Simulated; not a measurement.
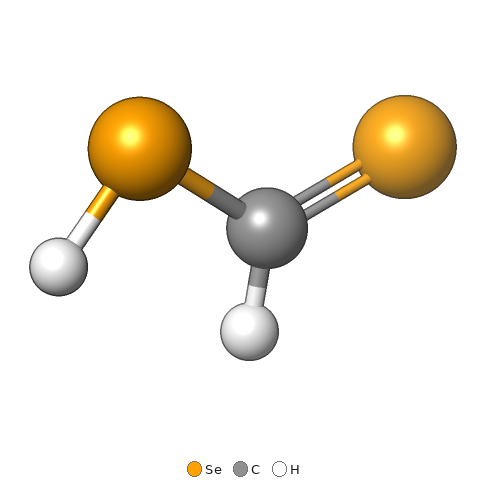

Ball-and-stick drawing of a structure.

The geometry was computed by an optimisation with PBE0-D4/def2-TZVP. No frequency run is at hand to confirm it as a minimum.

Question: Count the atoms of each element.

Answer: CH2Se2, 5 atoms: 1 carbon, 2 hydrogen and 2 selenium.

Question: What is its SMILES?

Answer: [Se]=C[SeH]

Question: Count the bonded pairs by element.

Answer: 2 C–Se, 1 C–H, 1 Se–H.

The parts below concern this one geometry. Atoms keep their numbers from picture to picture.

## Geometry

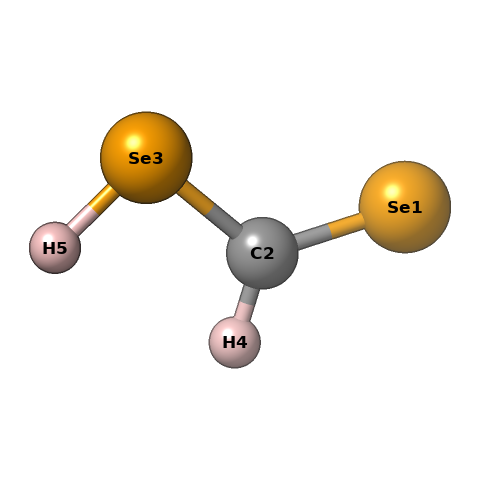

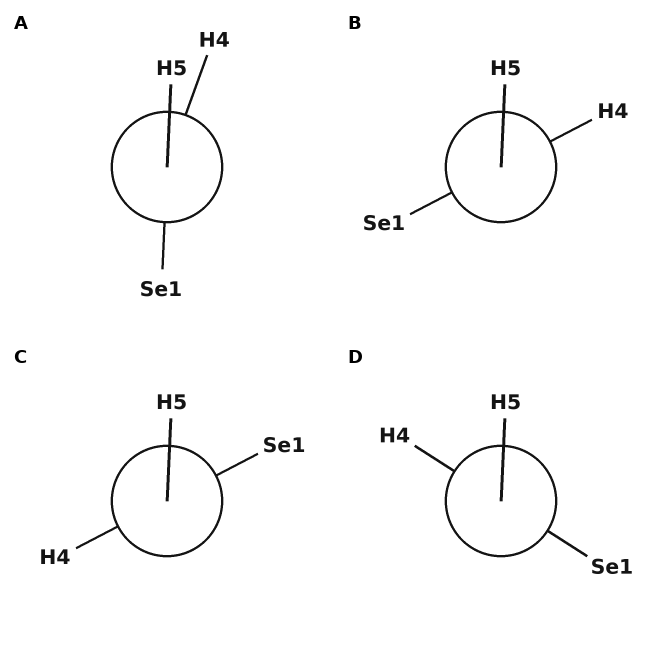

Atoms fade into the background with distance from the viewer. Bonds that would overlap in a projection are set slightly apart. No frequency run is at hand to confirm it as a minimum.

Question: Which Newman projection shows the view along Se3–C2, with Se3 in front?

Answer: A. The torsion angle H5–Se3–C2–Se1 is 180°, antiperiplanar (anti).

## Electronic properties

No frequency run is at hand to confirm it as a minimum. Method: RKS PBE0-D4/def2-TZVPP.

Question: Give the HOMO energy (Kohn–Sham orbital) at this level.

Answer: −6.38 eV.

Question: What is the LUMO energy (Kohn–Sham orbital)?

Answer: −2.55 eV.

## Dipole moment

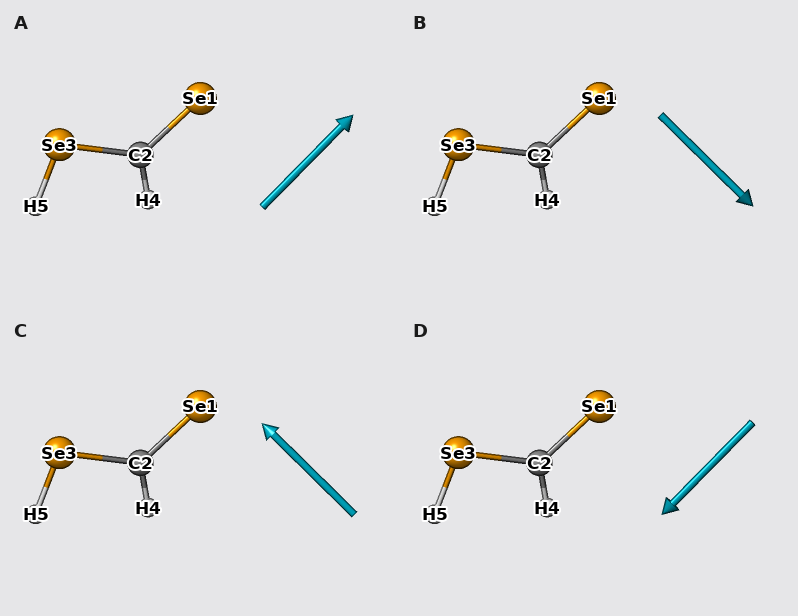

The same molecule four times, each with an arrow. No frequency run is at hand to confirm it as a minimum. Level of theory: RKS PBE0-D4/def2-TZVP.

Question: Which arrow points along the dipole moment, from the negative to the positive end?

Answer: D. The dipole moment is 2.65 D; it points from the side of Se1 to the side of H5 (the outermost atoms at the two ends).

## Charges

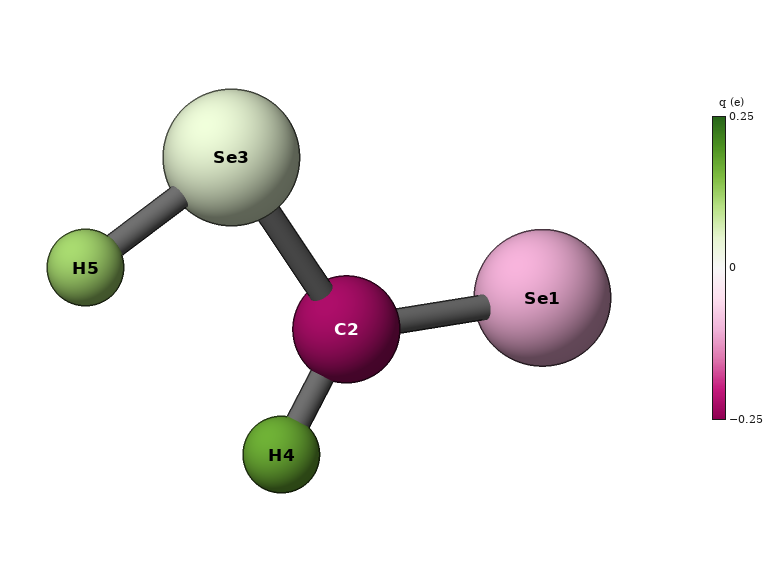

Atoms are coloured by their Mulliken charges. No frequency run is at hand to confirm it as a minimum. Method: RKS PBE0-D4/def2-TZVP.

Question: Which atom carries the highest charge (most positive or least negative)?

Answer: H4 (0.17 e).

Question: And the lowest?

Answer: C2 (−0.23 e).

Give the Mulliken charges atom by atom.

```csv
atom,value (e)
Se1,−0.11
C2,−0.23
Se3,0.04
H4,0.17
H5,0.12
```

Mulliken values depend strongly on the basis set and can even reverse the polarity of a bond.

Wall time of the runs with 5 atoms in the input: PBE0-D4/def2-TZVPP, 3.3 s; PBE0-D4/def2-TZVP relaxation, 24 s. They ran on 2 threads of Arm Neoverse V1. Launch command: `dft run in.yaml --threads 2 --pin off --events-out ev --progress --plain --max-ram 4352MiB`. Each time covers all that its run computed. The hosts were shared with other jobs. The program was a development build.
